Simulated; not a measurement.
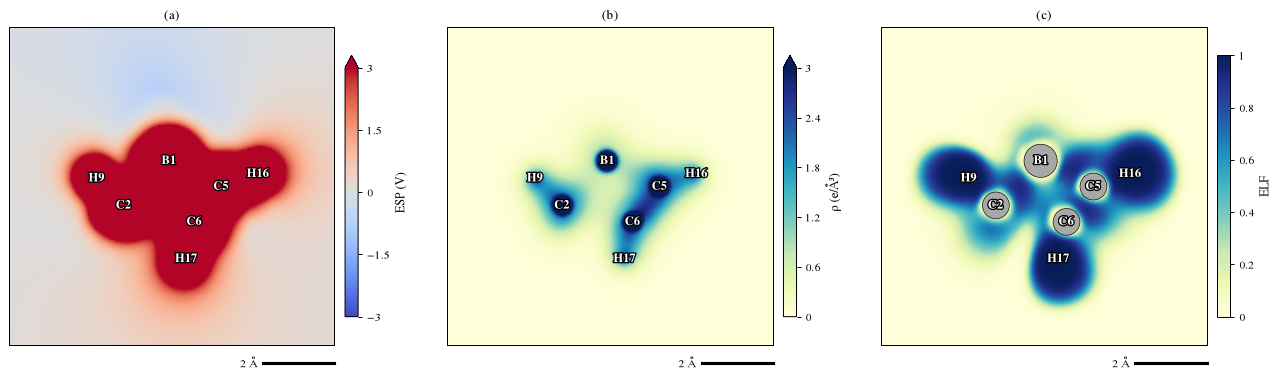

C5H11B. (a) molecular electrostatic potential; (b) electron density; (c) electron localisation function on the plane of atoms B1, C2 and H9. Grey discs cover the atomic cores in the ELF map.

A transition-state structure; geometry: PBE0-D4/def2-TZVP.

These are results of an electronic-structure code, RKS PBE0-D4/def2-TZVPP, not measurements.

The calculation's input:

```
crystal:
  periodic: [false, false, false]
  atoms:
    - {symbol: B, position_ang: [-0.194588, 0.120924, -0.144389]}
    - {symbol: C, position_ang: [1.054306, -0.773111, 0.751704]}
    - {symbol: C, position_ang: [0.238834, -0.020748, -1.685520]}
    - {symbol: C, position_ang: [-1.579874, -0.542755, 0.328390]}
    - {symbol: C, position_ang: [-0.151156, 1.710792, 0.306932]}
    - {symbol: C, position_ang: [0.764534, 1.230434, 1.009348]}
    - {symbol: H, position_ang: [2.103768, -0.592097, 0.517997]}
    - {symbol: H, position_ang: [0.925286, -0.930396, 1.822854]}
    - {symbol: H, position_ang: [0.767404, -1.702318, 0.251657]}
    - {symbol: H, position_ang: [0.254191, -1.073915, -1.990557]}
    - {symbol: H, position_ang: [-0.471461, 0.491488, -2.342724]}
    - {symbol: H, position_ang: [1.230199, 0.393366, -1.895404]}
    - {symbol: H, position_ang: [-1.608356, -1.608693, 0.072688]}
    - {symbol: H, position_ang: [-2.432589, -0.071803, -0.171508]}
    - {symbol: H, position_ang: [-1.751990, -0.461957, 1.406430]}
    - {symbol: H, position_ang: [-0.706862, 2.586541, 0.032089]}
    - {symbol: H, position_ang: [1.558554, 1.244348, 1.730014]}
basis:
  gaussian: {orbitals: def2-TZVPP}
hamiltonian: {xc: pbe0, dispersion: d4}
output: {orbitals: {seedname: orbitals}}
```

Run with:

```sh
dft run in.yaml --threads 4 --pin off --events-out ev --progress --plain --max-ram 46080MiB --backend cuda --devices 0, --max-vram 37GiB
```

Question: What does the map show?

Answer: The plane passes through B, C and H nuclei.
C–C (1.25 Å): the density is about 2.7 e/Å³ at the midpoint; the ELF peaks at about 0.85 between the atoms (a short, multiple covalent bond).
C–H (1.07 Å): ρ is about 2.1 e/Å³ halfway; the ELF climbs to about 1 towards the hydrogen, as it does in any bond to H; a covalent bond by its length.
C–B (1.65 Å): ρ at the midpoint is about 1.1 e/Å³; the ELF peaks at about 0.90 between the atoms, as expected for localised, covalent bonding.
C–B (1.78 Å): ρ at the midpoint is about 0.84 e/Å³, with its minimum of 0.73 e/Å³ about 1.2 Å from C; the ELF peaks at about 0.90 between the atoms (a covalent bond).
Outside the dense part of the molecule the potential is most negative (−0.7 V) near C3, which lies off the plane.

Cost: the PBE0-D4/def2-TZVPP run behind this (17 atoms in its input) took 2 s of wall time on one NVIDIA H100 GPU, with 4 threads of AMD EPYC 7R13. The host and GPU were shared, and the program was a development build.
